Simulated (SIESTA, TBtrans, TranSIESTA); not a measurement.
# Transport through 4 layers of Au in Al(111), on the host's in-plane sites (partly relaxed at zero bias, lead layers held)

How does 4 layers of Au in Al(111), on the host's in-plane sites (partly relaxed at zero bias, lead layers held) carry current as the voltage rises? The current runs along the third cell vector; the first and last atoms are layers of the leads.

Main program and level: SIESTA 5.4.2, TranSIESTA 5.4.2 and TBtrans 5.4.2; PBE, numerical atomic orbitals (SZP), PseudoDojo norm-conserving files converted to PSML; periodic bulk run, in the first sound run; inputs show where later runs differ.

## (1) Set-up

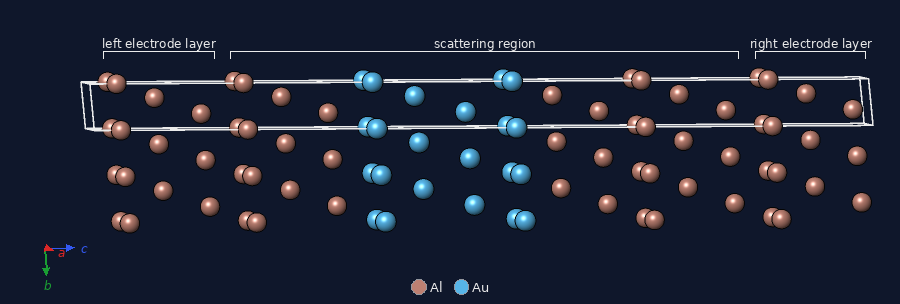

Start, viewed from the side, with the c axis across the page; aluminium pink, gold blue. 1×3×1 cells are drawn. Some periodic images of atoms are drawn too.

The cell holds 18 atoms: 14 Al and 4 Au. Cell: a = 2.857 Å, b = 2.857 Å, c = 42.915 Å, α = 90.0°, β = 90.0°, γ = 60.0°. Regions: left electrode layer, 3 atoms (3 Al); scattering region, 12 atoms (8 Al and 4 Au); right electrode layer, 3 atoms (3 Al). The structure's axis is c.

## (2) Relaxing the channel

Contact distances set the coupling to the leads, so they are relaxed before any transport step; the lead layers are held so that they stay copies of the electrode cell.

RELAX.fdf

```
SystemLabel RELAX
NumberOfAtoms 18
NumberOfSpecies 2
%block ChemicalSpeciesLabel
  1 13 Al
  2 79 Au
%endblock ChemicalSpeciesLabel
LatticeConstant 1.0 Ang
%block LatticeVectors
  2.856711 0.000000 0.000000
  1.428356 2.473985 0.000000
  0.000000 0.000000 42.914871
%endblock LatticeVectors
AtomicCoordinatesFormat Ang
%block AtomicCoordinatesAndAtomicSpecies
  0.000000 0.000000 1.166248 1
  1.428356 0.824662 3.498743 1
  2.856711 1.649323 5.831238 1
  0.000000 0.000000 8.163733 1
  1.428356 0.824662 10.496228 1
  2.856711 1.649323 12.828723 1
  0.000000 0.000000 15.277463 2
  1.428356 0.824662 17.842448 2
  2.856711 1.649323 20.407433 2
  0.000000 0.000000 22.972418 2
  1.428356 0.824662 25.421158 1
  2.856711 1.649323 27.753653 1
  0.000000 0.000000 30.086148 1
  1.428356 0.824662 32.418643 1
  2.856711 1.649323 34.751138 1
  0.000000 0.000000 37.083633 1
  1.428356 0.824662 39.416128 1
  2.856711 1.649323 41.748623 1
%endblock AtomicCoordinatesAndAtomicSpecies
XC.Functional GGA
XC.Authors PBE
PAO.BasisSize DZP
PAO.EnergyShift 0.01 Ry
PAO.SplitNorm 0.15
Mesh.Cutoff 300 Ry
ElectronicTemperature 800 K
Spin non-polarized
MaxSCFIterations 70
SCF.MustConverge true
SCF.DM.Tolerance 0.0002
SCF.H.Tolerance 0.002 eV
SCF.Mixer.Method Pulay
SCF.Mixer.Weight 0.05
SCF.Mixer.History 10
WriteMullikenPop 1
%block kgrid.MonkhorstPack
  10 0 0 0.0
  0 10 0 0.0
  0 0 2 0.0
%endblock kgrid.MonkhorstPack
Diag.ParallelOverK true
MD.TypeOfRun Broyden
MD.Steps 40
MD.MaxForceTol 0.05 eV/Ang
MD.MaxDispl 0.15 Ang
Geometry.Must.Converge false
WriteForces true
WriteMDXmol true
%block Geometry.Constraints
  atom [1 -- 3]
  atom [16 -- 18]
%endblock Geometry.Constraints
```

Launch:

```
OMP_NUM_THREADS=1 mpirun -n 4 siesta RELAX.fdf > relax.out
```

Log:

```text
[set-up: chosen lines alone; mixer, timer, moment and ruler lines and repeats of a warning are left out throughout]
                           *  WELCOME TO SIESTA  *
reinit: Reading from file RELAX.fdf
reinit: System Label: RELAX
Semicore shell(s) with  8 electrons included in the valence for Au
%block PAO.Basis                 # Define Basis set
# WARNING: This information might be incomplete!
Al                    2                    # Species label, number of l-shells
 n=3   0   2                         # n, l, Nzeta
   6.130      4.449
   1.000      1.000
 n=3   1   2 P   1                   # n, l, Nzeta, Polarization, NzetaPol
   7.969      5.883
   1.000      1.000
Au                    5                    # Species label, number of l-shells
 n=5   0   1                         # n, l, Nzeta
   2.437
   1.000
 n=6   0   2                         # n, l, Nzeta
   6.130      4.444
[... further lines left out ...]
   scf:   66   100118.119707   101221.708006   101221.704284  9.778773********************
   scf:   67    96117.106506    68096.684680    68096.645356**********-81.794028**********
   scf:   68   196406.670113   101983.329864   101983.318572993.127174********************
   scf:   69  2640819.463260   714147.317235   714147.299152******************************
   scf:   70   733215.359245   722337.376883   722337.361936******************************
SCF_NOT_CONV: SCF did not converge in maximum number of steps (required).
[...]
Stopping Program from Node:    0
```

The job ended after 17 min (4 MPI ranks of Arm Neoverse V2, shared host; peak memory 1.3 GiB).

No converged result was reached; the numbers in the log don't describe the system.

One of the self-consistent cycles on the way hit its cap; the geometry one move past that of the least force is carried on.

## (3) The electrode

This step: PBE, numerical atomic orbitals (SZP), PseudoDojo norm-conserving files converted to PSML; periodic bulk run (SIESTA 5.4.2).

System of this step: principal layer of the lead. The cell holds 3 atoms: 3 Al. Cell: a = 2.857 Å, b = 2.857 Å, c = 6.997 Å, α = 90.0°, β = 90.0°, γ = 60.0°. The structure's axis is c.

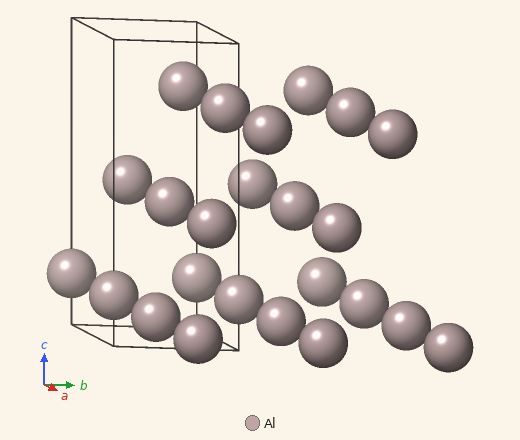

The cell of this step (aluminium light grey). 3×2×1 cells are drawn. Some periodic images of atoms are drawn too.

First the electrode alone: a periodic run of one principal layer, saved for the self-energies. Its Fermi level is the reference for all that follows.

ELEC.fdf

```
SystemLabel ELEC
NumberOfAtoms 3
NumberOfSpecies 2
%block ChemicalSpeciesLabel
  1 13 Al
  2 79 Au
%endblock ChemicalSpeciesLabel
LatticeConstant 1.0 Ang
%block LatticeVectors
  2.856711 0.000000 0.000000
  1.428356 2.473985 0.000000
  0.000000 0.000000 6.997485
%endblock LatticeVectors
AtomicCoordinatesFormat Ang
%block AtomicCoordinatesAndAtomicSpecies
  0.000000 0.000000 1.166248 1
  1.428356 0.824662 3.498743 1
  2.856711 1.649323 5.831238 1
%endblock AtomicCoordinatesAndAtomicSpecies
XC.Functional GGA
XC.Authors PBE
PAO.BasisSize SZP
PAO.EnergyShift 0.01 Ry
PAO.SplitNorm 0.15
Mesh.Cutoff 300 Ry
ElectronicTemperature 300 K
Spin non-polarized
MaxSCFIterations 200
SCF.MustConverge true
SCF.DM.Tolerance 0.0001
SCF.H.Tolerance 0.001 eV
SCF.Mixer.Method Pulay
SCF.Mixer.Weight 0.05
SCF.Mixer.History 10
WriteMullikenPop 1
%block kgrid.MonkhorstPack
  10 0 0 0.0
  0 10 0 0.0
  0 0 14 0.0
%endblock kgrid.MonkhorstPack
Diag.ParallelOverK true
TS.HS.Save true
TS.DE.Save true
```

Launch:

```
OMP_NUM_THREADS=1 mpirun -n 4 siesta ELEC.fdf > main.lead.out
```

Log:

```text
[set-up: chosen lines alone; mixer, timer, moment and ruler lines and repeats of a warning are left out throughout]
                           *  WELCOME TO SIESTA  *
reinit: Reading from file ELEC.fdf
reinit: System Label: ELEC
Semicore shell(s) with  8 electrons included in the valence for Au
%block PAO.Basis                 # Define Basis set
# WARNING: This information might be incomplete!
Al                    2                    # Species label, number of l-shells
 n=3   0   1                         # n, l, Nzeta
   6.130
   1.000
 n=3   1   1 P   1                   # n, l, Nzeta, Polarization, NzetaPol
   7.969
   1.000
Au                    5                    # Species label, number of l-shells
 n=5   0   1                         # n, l, Nzeta
   2.437
   1.000
 n=6   0   1                         # n, l, Nzeta
   6.130
   1.000
 n=5   1   1                         # n, l, Nzeta
   2.867
   1.000
 n=6   1   1                         # n, l, Nzeta
   6.130
   1.000
 n=5   2   1                         # n, l, Nzeta
   4.668
   1.000
%endblock PAO.Basis
siesta: System type = bulk
initatomlists: Number of atoms, orbitals, and projectors:      3    27    54
redata: Spin configuration                          = none
redata: Mesh Cutoff                                 =   300.0000 Ry
redata: Max. number of SCF Iter                     =      200
Total number of electrons:     9.000000
siesta: k-grid: Number of k-points = 760
Attempting to read DM from file... Failed...
InitMesh: MESH = 30 x 30 x 80 = 72000
InitMesh: Mesh cutoff (required, used) =   300.000   361.242 Ry
[...]
iscf     Eharris(eV)        E_KS(eV)     FreeEng(eV)     dDmax    Ef(eV) dHmax(eV)
   scf:    1     -178.762573     -188.121788     -188.125000  1.239966 -4.500942  0.057221
   scf:    2     -188.121945     -188.121866     -188.125093  0.000275 -4.502474  0.054308
   scf:    3     -188.123007     -188.122447     -188.125939  0.005316 -4.531752  0.000295
   scf:    4     -188.122450     -188.122449     -188.125939  0.000076 -4.531687  0.000188
SCF Convergence by DM+H criterion
max |DM_out - DM_in|         :     0.0000761551
max |H_out - H_in|      (eV) :     0.0001875616
SCF cycle converged after 4 iterations
[...]
siesta: E_KS(eV) =             -188.1224
[...]
Max    0.000199    constrained
[...]
siesta: Final energy (eV):
siesta:  Band Struct. =     -81.197762
siesta:       Kinetic =      67.222662
siesta:       Hartree =       0.191483
siesta:         Edftu =       0.000000
siesta:       Eso     =       0.000000
siesta:    Ext. field =       0.000000
siesta:         Exch. =     -75.570002
siesta:         Corr. =     -12.962542
siesta:     Bulk bias =       0.000000
siesta:   Exch.-corr. =     -88.532544
siesta:  Ion-electron =     -60.261964
siesta:       Ion-ion =    -106.742085
siesta:       Ekinion =       0.000000
siesta: D3 dispersion =       0.000000
siesta:         Total =    -188.122449
siesta:         Fermi =      -4.531687
[...]
WARNING: BASIS_ENTHALPY and BASIS_HARRIS_ENTHALPY files are deprecated. They will be removed in future releases.
[...]
Mulliken Atomic Populations:
Atom #   charge [q] valence [e]  Species
     1    -0.000000    3.000000  Al
     2     0.000000    3.000000  Al
     3    -0.000000    3.000000  Al
--------------------
 Total    -0.000000
[...]
Job completed
Job completed
```

Run time: 6.2 s. Hardware: 4 MPI ranks; peak memory 0.73 GiB.

This step gave:

```yaml
free_energy: -188.1259 eV
fermi_energy: -4.532 eV
orbitals: 27
largest_coupling_past_the_next_principal_layer: 1.08e-7 eV
```

SIESTA lists orbital radii in bohr. The longest on the lead's atoms, 7.97 bohr, is 4.22 Å, so two such orbitals overlap up to 8.43 Å; the nearest atoms of layers two apart are 9.47 Å apart. The projectors of the pseudopotentials let the Hamiltonian reach a little farther than the overlap.

A principal layer may touch only the next one. The stored Hamiltonian's elements past the next layer are 1.1e-7 eV at most, small enough to leave out.

(Part 1 of 5 ends here.)

[Logs are printed without paths, hosts, clocks, repeated set-up lines and the standing remarks that a program may print on its own settings, such as how far it seeks lower states.]

[Hosts, paths, dates, database ids (printed as entryN), source tags and the programs' standing remarks are cut or masked in the printed files.]

[The hand estimate by Mott's formula is printed only where it lies within 25 % of the full integral.]
